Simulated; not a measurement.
# ZrTi2O6: further runs on a relaxed guess

This session takes a relaxed cell of ZrTi2O6 and sets out to see whether it has a gap, which orbitals make up the states near it and how charge is shared, tighten the relaxation and compute its phonons.

Method: DFT PBE, scalar-relativistic, plane waves, PAW.

1 further run of the same task is left out (set aside as unsound or not needed). Runs told in other sessions of the task aren't counted.

## 1. The system as given

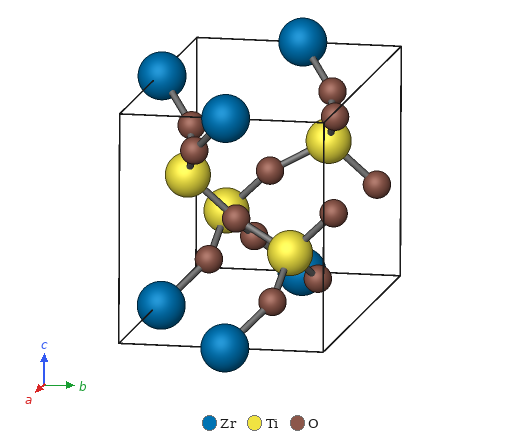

Start, viewed slightly off an axis; zirconium blue, titanium yellow, oxygen brown. Atoms on the faces are drawn again on the opposite ones. The cell drawn here is the conventional one.

Structure file:

```cif
data_structure
_symmetry_space_group_name_H-M 'C2'
_symmetry_Int_Tables_number 5
_cell_length_a 10.4078
_cell_length_b 5.7642
_cell_length_c 6.4527
_cell_angle_alpha 90.000
_cell_angle_beta 91.030
_cell_angle_gamma 90.000
_cell_volume 387.05
loop_
_atom_site_label
_atom_site_type_symbol
_atom_site_symmetry_multiplicity
_atom_site_Wyckoff_symbol
_atom_site_fract_x
_atom_site_fract_y
_atom_site_fract_z
_atom_site_occupancy
Zr1 Zr 2 a 0.00000 0.51863 0.00000 1
Ti1 Ti 4 c 0.75190 0.24163 0.66173 1
O1 O 4 c 0.78058 0.96623 0.53115 1
O2 O 4 c 0.61511 0.20778 0.83018 1
O3 O 4 c 0.60837 0.82517 0.18309 1
```

It is the end of an earlier relaxation with the same method, from a generated guess; it is a trial structure. At a tolerance of 0.02 Å it has space group C2 (No. 5); it has 21.50 Å³/atom, an uncorrected energy of -3.07 eV/atom over the elements.

## 2. Bands, states and charges

Contents of input.yaml:

```yaml
crystal:
  lattice:
    - [5.2039038793, -2.8821121169, 0.0029202694]
    - [5.2039038793, 2.8821121169, 0.0029202694]
    - [-0.1196634745, 0.0, 6.4515968108]
  atoms:
    - { symbol: Zr, position: [0.4813747144, 0.5186252856, 0.0] }
    - { symbol: Ti, position: [0.5102664245, 0.9935279328, 0.6617263528] }
    - { symbol: Ti, position: [0.0064720672, 0.4897335755, 0.3382736472] }
    - { symbol: O, position: [0.8143571698, 0.7468092204, 0.5311501203] }
    - { symbol: O, position: [0.4073297867, 0.8228932636, 0.8301758235] }
    - { symbol: O, position: [0.7832060994, 0.4335367365, 0.1830933092] }
    - { symbol: O, position: [0.1771067364, 0.5926702133, 0.1698241765] }
    - { symbol: O, position: [0.5664632635, 0.2167939006, 0.8169066908] }
    - { symbol: O, position: [0.2531907796, 0.1856428302, 0.4688498797] }
basis:
  ecutwfc: 420
kpoints:
  mp_grid: { grid: [6, 6, 4] }
  band_path:
    path:
      - [[0.0, 0.0, 0.0], [-0.32670851, 0.32670851, 0.0]]
      - [[-0.67329149, -0.32670851, 0.0], [-0.5, -0.5, 0.0], [0.0, 0.0, 0.0], [-0.5, -0.5, 0.5], [-0.67551653, -0.32448347, 0.5]]
      - [[-0.32448347, 0.32448347, 0.5], [0.0, 0.0, 0.5], [0.0, 0.0, 0.0]]
      - [[-0.5, 0.0, 0.5], [0.0, 0.0, 0.0], [-0.5, 0.0, 0.0]]
    npoints: 14
hamiltonian:
  xc: pbe
scf:
  occupations: { method: gaussian, width: 0.02 }
  n_extra_bands: 22
output:
  forces: true
  stress: true
  eigenvalues: true
  populations: true
  dos: { projected: true, de: 0.02, nscf_kmesh: { grid: [9, 9, 6] } }
  bader: true
  write_density: true
  write_potential: true
  elf: true
  volumetric_format: npy
```

Launch:

```
> dft run input.yaml --threads 4 --pin off --max-ram 8192MiB --backend cpu --events-out ev --progress --plain --runs-dir out
```

Standard output:

```text
Warning: RAYON_NUM_THREADS=4 ignored (pool sized by the plan → 4); use --threads N
scf.n_extra_bands = 22 over 36 filled bands (N_el = 72.0): the run solves 58 bands
Engine: dft, aarch64-unknown-linux-gnu
Pseudopotentials: kind: paw
Pseudopotential: Zr, paw, valence charge 12, recommended cutoff 420 eV (normal), Zr.paw
Pseudopotential: Ti, paw, valence charge 12, recommended cutoff 420 eV (normal), Ti.paw
Pseudopotential: O, paw, valence charge 6, recommended cutoff 420 eV (normal), O.paw
Functional definition: PBE
  parameter kappa = 0.804
  parameter beta = 0.06672455060314922
  exchange = pbe_x(kappa = kappa, mu = beta*pi^2/3)
  correlation = pbe_c(beta = beta)
Crystal: 9 atoms, lattice volume = 193.527 Å³
Basis set: ecut = 420 eV, 3789 PW (Γ), exchange–correlation on 80×80×90 points (8 copies of the dense FFT grid, shifted against one another)
Bands: 58, of which v1, the nominal top of the filled ones, is band 36 counted from 1 (35 counted from 0)
Symmetry: 2 space group operations
Space group: C2 (ITA 5), of the structure as read, at distance tolerance 5.8e-5 Å
k-points: 47 of 144 (time reversal used)
Non-local potential: Zr, projectors of the file, l = 0: 3, l = 1: 2, l = 2: 2, l = 3: 2
Non-local potential: Ti, projectors of the file, l = 0: 3, l = 1: 2, l = 2: 3, l = 3: 1
Non-local potential: O, projectors of the file, l = 0: 2, l = 1: 2, l = 2: 1
PAW form: soft (Blöchl's): semilocal exchange-correlation on the pseudo side does not see the compensation charge
PAW one-centre angular grid: Zr, 590 points (default); XC on 64 Gauss nodes
PAW one-centre angular grid: Ti, 590 points (default); XC on 64 Gauss nodes
PAW one-centre angular grid: O, 110 points (default); XC on 64 Gauss nodes
Initial density: superposition of atomic densities (neutral atoms: chi_scale 0, normalization atom), corrected by the library's trained network
Initial wavefunctions: pseudopotential atomic-orbital guess
Functional: x = pbe(κ = 0.804, μ = 0.2195149727645171), c = pbe(β = 0.06672455060314922)
SCF iter   1: F=—  HF=-12600.624929 eV  |F-HF|=—  |Δ(HF+E_count)|=         —  Δρ=2.48e-3  dr2=1.27e-2  ethr=1.77e-3  ⟨swp⟩=6.0  Hψ=10393  notcnv=0  defer=458
preconditioner: auto → Resta (q_TF=auto, 2.314 Å⁻¹)  ε∞=3.3  [insulator: Δε(μ)=3.670 eV  Ē_g=12.267 eV  σ=0.020 eV  W_gap=1.00  n_scr=36 (ndim 8)  ℏωp=18.5 eV  f_vac=0.347  D(μ)=0.00/eV (n_scr^D=0)  ε∞_Penn≈3.3]
SCF iter   2: F=—  HF=-12600.624738 eV  |F-HF|=—  |Δ(HF+E_count)|=   1.91e-4  Δρ=1.44e-3  dr2=3.86e-3  ethr=1.76e-5  ⟨swp⟩=2.0  Hψ=5055  notcnv=0  defer=728
SCF iter   3: F=—  HF=-12600.625290 eV  |F-HF|=—  |Δ(HF+E_count)|=   5.53e-4  Δρ=9.82e-4  dr2=2.07e-3  ethr=5.37e-6  ⟨swp⟩=2.0  Hψ=3413  notcnv=0  defer=728
SCF iter   4: F=—  HF=-12600.625323 eV  |F-HF|=—  |Δ(HF+E_count)|=   3.28e-5  Δρ=2.50e-4  dr2=1.77e-4  ethr=2.87e-6  ⟨swp⟩=2.0  Hψ=3148  notcnv=0  defer=728
SCF iter   5: F=—  HF=-12600.625371 eV  |F-HF|=—  |Δ(HF+E_count)|=   4.74e-5  Δρ=1.71e-4  dr2=5.50e-5  ethr=2.46e-7  ⟨swp⟩=2.0  Hψ=2847  notcnv=0  defer=728
SCF iter   6: F=—  HF=-12600.625403 eV  |F-HF|=—  |Δ(HF+E_count)|=   3.29e-5  Δρ=6.22e-5  dr2=8.50e-6  ethr=7.64e-8  ⟨swp⟩=2.0  Hψ=2824  notcnv=0  defer=728
SCF iter   7: F=—  HF=-12600.625407 eV  |F-HF|=—  |Δ(HF+E_count)|=   4.04e-6  Δρ=2.11e-5  dr2=8.28e-7  ethr=1.18e-8  ⟨swp⟩=2.0  Hψ=2768  notcnv=0  defer=728
SCF iter   8: F=-12600.625409 eV  HF=-12600.625409 eV  |F-HF|=6.69e-8  |Δ(HF+E_count)|=   1.14e-6  Δρ=5.59e-6  dr2=7.80e-8  ethr=1.39e-10  ⟨swp⟩=12.9  Hψ=18212  notcnv=0
SCF 1 converged in 8 iterations: F = -12600.625409 eV  dr2 = 7.80e-8
NSCF: frozen V_eff on 130 k-points
NSCF: frozen V_eff on 140 k-points
SCF converged after 8 iterations
Free energy (F): -12600.625409 eV
Harris-Foulkes:  -12600.625409 eV  (|F-HF|=6.69e-8)
Internal energy: -12600.625409 eV  (E = F + TS)
E sigma→0 (E₀):  -12600.625409 eV
Fermi energy:    2.746308 eV
--- Per-component energies (eV) ---
  E_band       = -1023.420162
  E_kinetic    = 1927.507625
  E_local      = -7996.462676  (includes V_loc(G=0)·N_el)
  E_nonlocal   = 371.533873
  E_hartree    = 3151.044343
  E_xc         = -799.310602
  E_vxc        = -998.872687  (∫ρ·V_xc dr)
  E_paw        = -5992.985306  (= ΣΔE_a)
  E_vpaw       = -629.224521  (= ΣTr[D̂ρ^β])
  E_aug_tail   = 0.014844  (compensation charges beyond the density's cutoff)
  E_ewald      = -3261.967509
  E_smearing   = -0.000000  (= −TS)
  E_closure    = 0.000000  (closes the sum)
  Σ components = -12600.625409   (vs F -12600.625409, Δ=0.00e0)
--- Forces (eV/Å), atoms counted from 1 ---
  atom   1  Zr     0.00000000     0.00307740     0.00000000
  atom   2  Ti    -0.00417280    -0.00435608    -0.00332007
  atom   3  Ti     0.00417280    -0.00435608     0.00332007
  atom   4  O      0.00244417     0.00388195    -0.00663467
  atom   5  O     -0.00405902    -0.00489099     0.00281381
  atom   6  O     -0.00541397     0.00381757    -0.00502446
  atom   7  O      0.00405902    -0.00489099    -0.00281381
  atom   8  O      0.00541397     0.00381757     0.00502446
  atom   9  O     -0.00244417     0.00388195     0.00663467
  max |Σ_I F_I| component: 1.77e-5 eV/Å
--- Stress (GPa, compression-positive) ---
        0.018897       0.000000       0.033349
        0.000000       0.037793       0.000000
        0.033349       0.000000       0.012720
  P = ⅓ Tr σ = 0.0231 GPa (0.231 kbar)
--- Band table (eV; the first three rows and the last of 47) ---
  k-point 0: bands = ["-54.3406", "-54.3352", "-45.8606", "-30.7742", "-30.7402", "-30.7122", "-30.7041", "-30.6807", "-30.6536", "-24.2237", "-24.2178", "-24.2094", "-15.0026", "-14.5381", "-14.4426", "-14.3736", "-14.2633", "-14.1883", "-1.9434", "-1.9110", "-1.8943", "-1.7696", "-1.6567", "-1.4929", "-1.4339", "-1.2496", "-1.2404", "-0.3015", "-0.2685", "-0.0492", "-0.0165", "0.0812", "0.1713", "0.6002", "0.6429", "0.7177", "4.6053", "5.1696", "5.4510", "5.6739", "5.8852", "5.9699", "6.1055", "6.4480", "6.5191", "7.4179", "7.4273", "7.6943", "7.9268", "9.1390", "9.2064", "9.3330", "10.2704", "10.8912", "11.8198", "12.0824", "12.4415", "12.7103"]
  k-point 1: bands = ["-54.3406", "-54.3352", "-45.8606", "-30.7742", "-30.7403", "-30.7120", "-30.7042", "-30.6806", "-30.6537", "-24.2237", "-24.2179", "-24.2094", "-14.9560", "-14.6492", "-14.4426", "-14.3093", "-14.2629", "-14.1883", "-1.9169", "-1.9101", "-1.8710", "-1.8459", "-1.6092", "-1.5610", "-1.4193", "-1.3300", "-0.9448", "-0.4982", "-0.4766", "-0.1226", "-0.1036", "-0.0141", "0.5119", "0.6266", "0.7701", "0.7901", "4.7333", "4.8762", "5.4608", "5.6221", "5.7156", "5.9424", "6.2174", "6.3615", "7.0905", "7.4259", "7.6344", "7.7668", "8.0788", "8.6727", "8.9301", "9.0804", "9.4055", "11.4168", "11.9618", "12.4503", "12.6792", "12.8662"]
  k-point 2: bands = ["-54.3406", "-54.3352", "-45.8606", "-30.7742", "-30.7404", "-30.7119", "-30.7044", "-30.6805", "-30.6537", "-24.2238", "-24.2180", "-24.2094", "-14.8598", "-14.7845", "-14.4427", "-14.2705", "-14.2624", "-14.1881", "-1.9134", "-1.9085", "-1.8763", "-1.7776", "-1.7303", "-1.5882", "-1.4281", "-1.0625", "-0.9955", "-0.5842", "-0.5458", "-0.4000", "-0.0427", "-0.0275", "0.4994", "0.8272", "0.8477", "0.8781", "4.6886", "4.9143", "5.3154", "5.5332", "5.5779", "5.7217", "6.4563", "7.1261", "7.2801", "7.4865", "7.4890", "7.7873", "8.0235", "8.3716", "8.6784", "8.7501", "9.0973", "11.3752", "12.1425", "12.8362", "12.9667", "13.2574"]
  k-point 46: bands = ["-54.3405", "-54.3352", "-45.8606", "-30.7742", "-30.7403", "-30.7122", "-30.7036", "-30.6810", "-30.6537", "-24.2265", "-24.2152", "-24.2113", "-14.8644", "-14.6252", "-14.4445", "-14.3522", "-14.3057", "-14.2177", "-1.9100", "-1.8646", "-1.7830", "-1.7115", "-1.6871", "-1.5957", "-1.0965", "-0.9935", "-0.8415", "-0.8157", "-0.4977", "-0.4890", "-0.3134", "0.0488", "0.0722", "0.4781", "0.6546", "0.6887", "4.9507", "5.2389", "5.8015", "5.8086", "6.0582", "6.3747", "6.3860", "6.8372", "7.2992", "7.3417", "7.7158", "8.0079", "8.3622", "8.5873", "8.6350", "8.7204", "9.2290", "9.3540", "10.1972", "11.6878", "12.2445", "12.2630"]
--- Löwdin populations: 9 sites ---
  site symbol       q [e]
     0     Zr     10.4898
     1     Ti     10.6441
     2     Ti     10.6441
     3      O      6.6547
     4      O      6.6558
     5      O      6.6552
     6      O      6.6558
     7      O      6.6552
     8      O      6.6547
  spilling = 0.004038 (of n_electrons = 72.000000)
--- Bader charges: 9 sites ---
  site symbol  charge [e]  shift [e]
     0     Zr      2.5284     0.0029
     1     Ti      2.2080     0.0088
     2     Ti      2.2080     0.0088
     3      O     -1.1229     0.0043
     4      O     -1.1741     0.0030
     5      O     -1.1752     0.0030
     6      O     -1.1741     0.0030
     7      O     -1.1752     0.0030
     8      O     -1.1229     0.0043
  estimated error of the sums over rays = 4.5e-4 e
```

Run time: 77 s. Hardware: 4 threads of Arm Neoverse V2, shared host; peak memory 1.3 GiB.

Site by site:

```
atom  Löwdin electrons  Bader charge (e)  Bader volume (Å³)
 Zr1             10.49             +2.53               14.0
 Ti2             10.64             +2.21                9.1
 Ti3             10.64             +2.21                9.1
  O4              6.65             -1.12               21.2
  O5              6.66             -1.17               21.9
  O6              6.66             -1.18               21.8
  O7              6.66             -1.17               21.9
  O8              6.66             -1.18               21.8
  O9              6.65             -1.12               21.2
```

The Löwdin counts miss 0.29 of the 72 electrons, which the atomic orbitals do not span, so they are no charges.

bands.tsv at the labelled points (eV, zero at the valence-band top; the bands nearest the gap):

| point | band 33 | band 34 | band 35 | band 36 | band 37 | band 38 | band 39 | band 40 |
| --- | --- | --- | --- | --- | --- | --- | --- | --- |
| Γ | -0.72 | -0.29 | -0.24 | -0.17 | 3.72 | 4.28 | 4.56 | 4.79 |
| C | -0.75 | -0.38 | -0.35 | -0.09 | 3.96 | 4.37 | 4.58 | 4.93 |
| C2 | -0.75 | -0.38 | -0.35 | -0.09 | 3.96 | 4.37 | 4.58 | 4.93 |
| Y2 | -0.79 | -0.78 | -0.11 | 0.00 | 3.86 | 3.99 | 4.55 | 5.35 |
| Γ | -0.72 | -0.29 | -0.24 | -0.17 | 3.72 | 4.28 | 4.56 | 4.79 |
| M2 | -0.81 | -0.41 | -0.23 | -0.20 | 4.06 | 4.35 | 4.91 | 4.92 |
| D | -0.65 | -0.56 | -0.52 | -0.23 | 4.47 | 4.52 | 4.75 | 4.96 |
| D2 | -0.65 | -0.56 | -0.52 | -0.23 | 4.47 | 4.52 | 4.75 | 4.96 |
| A | -0.39 | -0.06 | -0.04 | -0.01 | 3.80 | 4.03 | 4.43 | 4.65 |
| Γ | -0.72 | -0.29 | -0.24 | -0.17 | 3.72 | 4.28 | 4.56 | 4.79 |
| L2 | -0.68 | -0.43 | -0.34 | -0.17 | 4.42 | 4.49 | 4.58 | 4.90 |
| Γ | -0.72 | -0.29 | -0.24 | -0.17 | 3.72 | 4.28 | 4.56 | 4.79 |
| V2 | -0.65 | -0.61 | -0.23 | -0.07 | 4.18 | 4.21 | 4.39 | 4.80 |

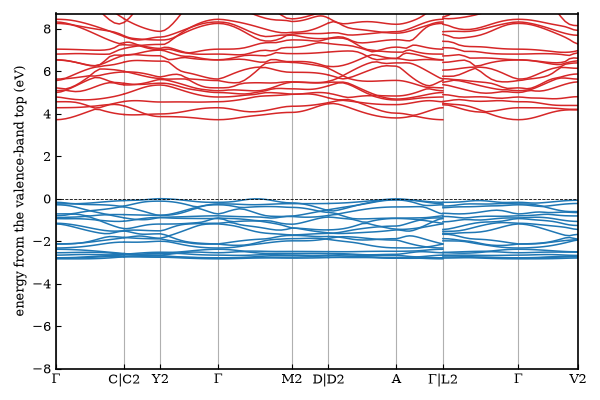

Bands along the path; filled bands blue, empty bands red. Deeper bands lie below the window drawn.

States per cell in windows of 1 eV, from dos.tsv and pdos.tsv (zero at the valence-band top):

```
from  to  total  Zr 4d  Ti 3d   O 2p
  -2  -1  10.52   0.53   1.25   8.50
  -1   0  11.03   0.18   0.33  10.31
   0   1   0.04   0.00   0.00   0.04
   1   2   0.00   0.00   0.00   0.00
   2   3   0.00   0.00   0.00   0.00
   3   4   0.60   0.07   0.48   0.03
   4   5   7.52   0.88   5.38   0.76
   5   6   7.13   0.97   4.01   1.09
   6   7   8.21   1.88   3.07   1.74
   7   8   7.48   2.42   1.48   1.65
   8   9   3.21   0.84   0.33   0.48
```

Below -2 eV lie 50 or so more states.

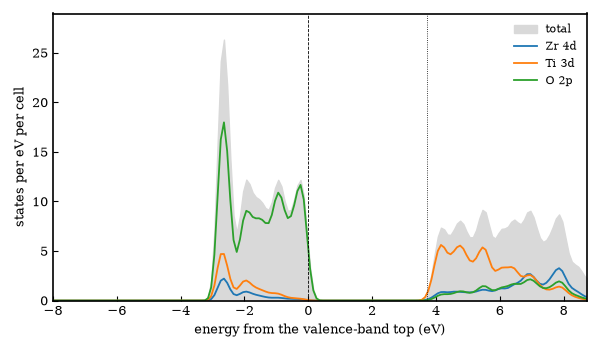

Total and projected density of states, smoothed over about 0.40 eV. The dotted line marks the lowest empty level found on the path.

The maps below are laid out on this run's own conventional cell (a, b, c = 10.408, 5.764, 6.453 Å).

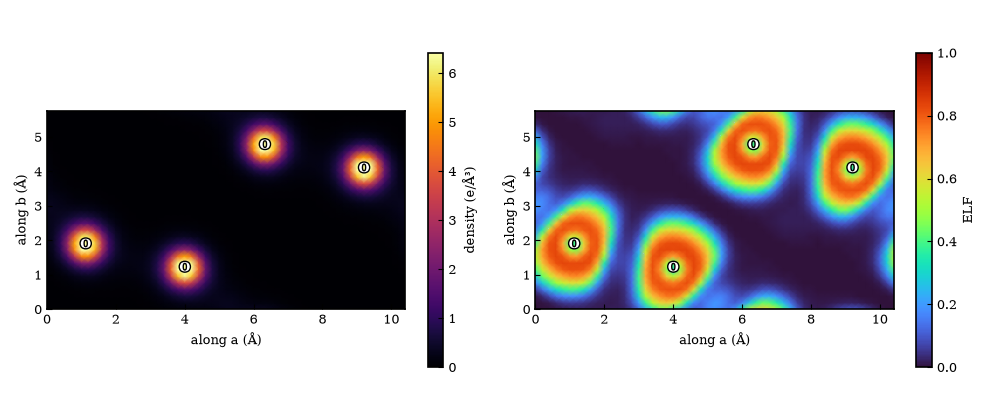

Density (left) and ELF (right) in a lattice plane of the grid's cell (edges 10.41 and 5.76 Å, at 0.170 of the third edge), which holds O. Only atoms in the plane are labelled; the density scale stops at 6.42 e/Å³. Both are smooth fields of the valence electrons: close to the nuclei they are not physical.

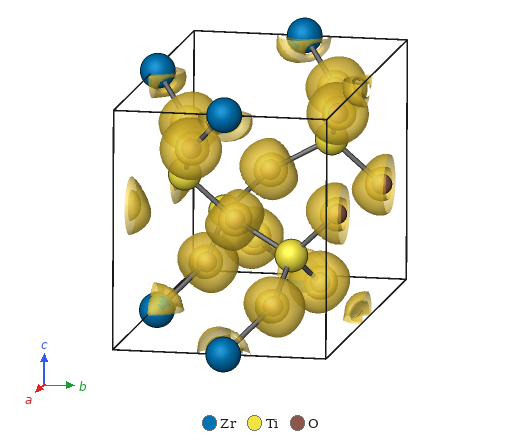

Surface of ELF = 0.78, drawn in one cell.

Outside the cores ELF peaks at 0.84 beside O, off the lines to its neighbours, 0.6 Å from O; 0.84 in the shell around O, 0.6 Å from O.

## 3. Variant: symmetry.detect false, xc_grid 4, occupations.width 0.01

Contents of input.yaml:

```yaml
crystal:
  lattice:
    - [5.2039038793, -2.8821121169, 0.0029202694]
    - [5.2039038793, 2.8821121169, 0.0029202694]
    - [-0.1196634745, 0.0, 6.4515968108]
  atoms:
    - { symbol: Zr, position: [0.4813747144, 0.5186252856, 0.0] }
    - { symbol: Ti, position: [0.5102664245, 0.9935279328, 0.6617263528] }
    - { symbol: Ti, position: [0.0064720672, 0.4897335755, 0.3382736472] }
    - { symbol: O, position: [0.8143571698, 0.7468092204, 0.5311501203] }
    - { symbol: O, position: [0.4073297867, 0.8228932636, 0.8301758235] }
    - { symbol: O, position: [0.7832060994, 0.4335367365, 0.1830933092] }
    - { symbol: O, position: [0.1771067364, 0.5926702133, 0.1698241765] }
    - { symbol: O, position: [0.5664632635, 0.2167939006, 0.8169066908] }
    - { symbol: O, position: [0.2531907796, 0.1856428302, 0.4688498797] }
  symmetry: { detect: false }
basis:
  ecutwfc: 420
  xc_grid: 4
kpoints:
  mp_grid: { grid: [6, 6, 4] }
hamiltonian:
  xc: pbe
scf:
  occupations: { method: gaussian, width: 0.01 }
output:
  forces: true
  eigenvalues: true
  stress: true
```

Launch:

```
> dft run input.yaml --threads 4 --pin off --max-ram 8192MiB --backend cpu --events-out ev --progress --plain --runs-dir out
```

Standard output, cut to the lines that bear on the results:

```text
Warning: RAYON_NUM_THREADS=4 ignored (pool sized by the plan → 4); use --threads N
[...]
[... 5 set-up lines as earlier in the session ...]
[...]
Crystal: 9 atoms, lattice volume = 193.527 Å³
[...]
  atom   5  O     -0.00411140    -0.00491059     0.00285348
  atom   6  O     -0.00545794     0.00383297    -0.00504611
  atom   7  O      0.00411496    -0.00491205    -0.00285648
  atom   8  O      0.00545423     0.00383067     0.00504278
[...]
--- Stress (GPa, compression-positive) ---
        0.018931       0.000005       0.033439
        0.000005       0.037752       0.000002
        0.033439       0.000002       0.012726
  P = ⅓ Tr σ = 0.0231 GPa (0.231 kbar)
--- Band table (eV; the first three rows and the last of 76) ---
[...]
```

It took 12 s on 4 threads of Arm Neoverse V2, shared host; peak memory 0.92 GiB.

| run | ending | energy change | pressure (GPa) | gap (eV) | force (eV/Å) | cycles | time |
| --- | --- | --- | --- | --- | --- | --- | --- |
| step 2 | converged | 0 | 0.0 | 3.72 | 0.01 | 8 | 77 s |
| variant | converged | 0.0 meV/atom (σ→0) | 0.0 | 3.72 | 0.01 | 9 | 12 s |

Changing the use of symmetry, numerical grids and smearing hardly moves the energy: 0.0 meV/atom.

(Part 1 of 3 ends here.)
